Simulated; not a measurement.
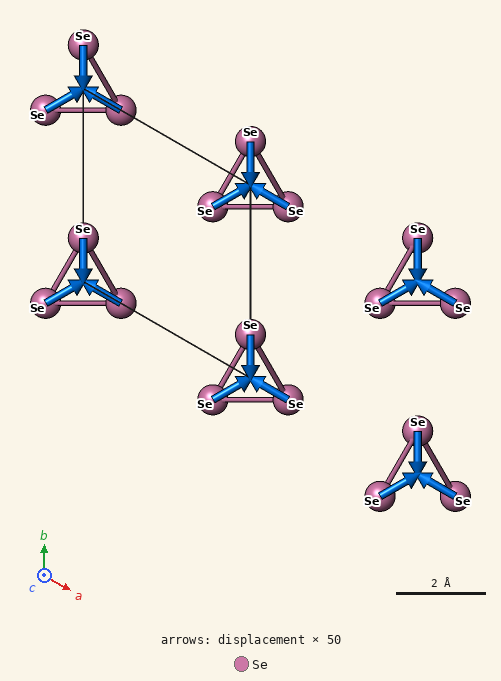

This is a relaxation of solid Se (built on the trigonal type) (coarse preliminary run). The starting structure is drawn; blue arrows show the displacements (the part carried along by the change of the cell is left out), 50 times their true length.

Style: ball-and-stick. Shown: the cell of the calculation, repeated 2 × 1 × 1 with one cell outlined, along the c axis.

Level of theory: DFT PBE, scalar-relativistic, plane waves, PAW. Set-up: plane-wave cutoff 600 eV; k-point mesh 6 × 6 × 4; occupations gaussian; smearing width 0.05 eV; no spin polarisation; cell and atoms relaxed; force threshold 0.03 eV/Å; at most 60 steps.

Question: What did the optimiser do to the structure, and how much energy did it gain?

Answer: After 2 accepted moves (3 points after the start) the energy has fallen by 12.6 meV per atom. The largest force component goes from 0.4 to 0.014 eV/Å. Pressure: 2.78 GPa at the start and −0.06 GPa at the end. The SCF was repeated once at an unchanged geometry on a basis and grid sized afresh for the cell, which shifted the energy by less than 0.05 meV per atom at most. The largest moves relative to the cell, 0.021 Å, are those of Se atoms. The drawn cell changes as follows: a = b 4.366 → 4.483 Å (+2.7 %), c 4.954 → 5.067 Å (+2.3 %); the volume changes by +7.8 %. Near-neighbour distances that change, for instance: Se–Se 2.373 → 2.406 Å. The space group stays P3_121 (No. 152).

A run of the PBE cell relaxation behind this (3 atoms in its input) took 9.2 s on 4 threads (processor not recorded). The program was a development build.
